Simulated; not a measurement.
**Ge: a trial structure relaxed**

Where does Ge go from the start given, iodine type (Cmce, No. 64)?

Method: DFT r2SCAN, scalar-relativistic, plane waves, PAW.

### 1 The system as given

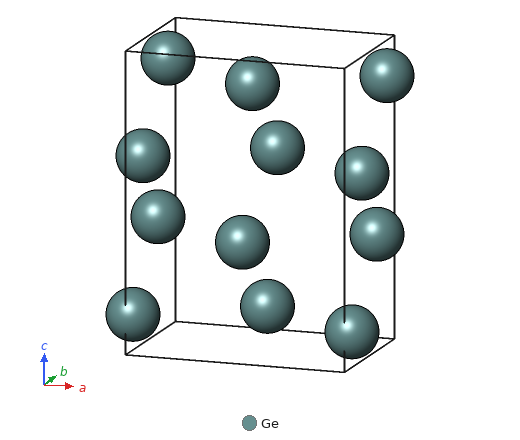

The starting structure, seen slightly off an axis (germanium teal). The cell drawn here is the conventional one.

As a file:

```
Ge
1.0
     2.99628   -1.98031    0.00000
     2.99628    1.98031    0.00000
     0.00000    0.00000    8.07819
Ge
4
Direct
  0.85000 0.15000 0.11700
  0.65000 0.35000 0.61700
  0.15000 0.85000 0.88300
  0.35000 0.65000 0.38300
```

### 2 Quick check of gap, pressure and forces

The input, input.yaml:

```yaml
crystal:
  lattice:
    - [2.99628016, -1.9803119734, 0.0]
    - [2.99628016, 1.9803119734, 0.0]
    - [0.0, 0.0, 8.0781860689]
  atoms:
    - { symbol: Ge, position: [0.85, 0.15, 0.117] }
    - { symbol: Ge, position: [0.65, 0.35, 0.617] }
    - { symbol: Ge, position: [0.15, 0.85, 0.883] }
    - { symbol: Ge, position: [0.35, 0.65, 0.383] }
basis:
  ecutwfc: 500
kpoints:
  mp_grid: { grid: [6, 6, 2] }
hamiltonian:
  xc: r2scan
scf:
  occupations: { method: gaussian, width: 0.1 }
  lower_state_search: "off"
output:
  forces: true
  stress: true
  eigenvalues: true
```

The program printed (excerpt; [...] marks lines left out):

```text
Warning: RAYON_NUM_THREADS=1 ignored (pool sized by the plan → 1); use --threads N
[...]
Pseudopotentials: kind: paw
Pseudopotential: Ge, paw, valence charge 14, recommended cutoff 500 eV (meta_gga), Ge.paw
Functional definition: r2SCAN
[...]
Crystal: 4 atoms, lattice volume = 95.865 Å³
Basis set: ecut = 500 eV, 2449 PW (Γ), exchange–correlation on 108×108×240 points (64 copies of the dense FFT grid, shifted against one another)
Bands: 34, of which v1, the nominal top of the filled ones, is band 28 counted from 1 (27 counted from 0)
Symmetry: 8 space group operations
Space group: Cmce (ITA 64), of the structure as read, at distance tolerance 4.6e-5 Å
k-points: 26 of 72
[...]
SCF converged after 7 iterations
Free energy (F): -17207.615119 eV
[...]
E sigma→0 (E₀):  -17207.608951 eV
Entropy (-TS):   -0.012337 eV (-3.084 meV/atom)
Fermi energy:    7.661801 eV
[...]
--- Forces (eV/Å), atoms counted from 1 ---
  atom   1  Ge    -0.00000000     1.52757022     2.65395115
  atom   2  Ge     0.00000000    -1.52757022     2.65395115
  atom   3  Ge     0.00000000    -1.52757022    -2.65395115
  atom   4  Ge    -0.00000000     1.52757022    -2.65395115
[...]
--- Stress (GPa, compression-positive) ---
       -6.601375      -0.000000      -0.000000
       -0.000000      -0.659945      -0.000000
       -0.000000      -0.000000       3.873388
  P = ⅓ Tr σ = -1.1293 GPa (-11.293 kbar)
--- Band table (eV; the first three rows and the last of 26) ---
[...]
```

It took 4.8 s on 1 thread of an x86-64 CPU, shared host; peak memory 0.59 GiB.

From the probe: pressure -1.1 GPa, largest force 3.06 eV/Å, gap on this mesh none (metal). With stress or forces this large, a rough relaxation on a coarse mesh goes ahead of the careful one.

(Continued in part 2 of 4.)
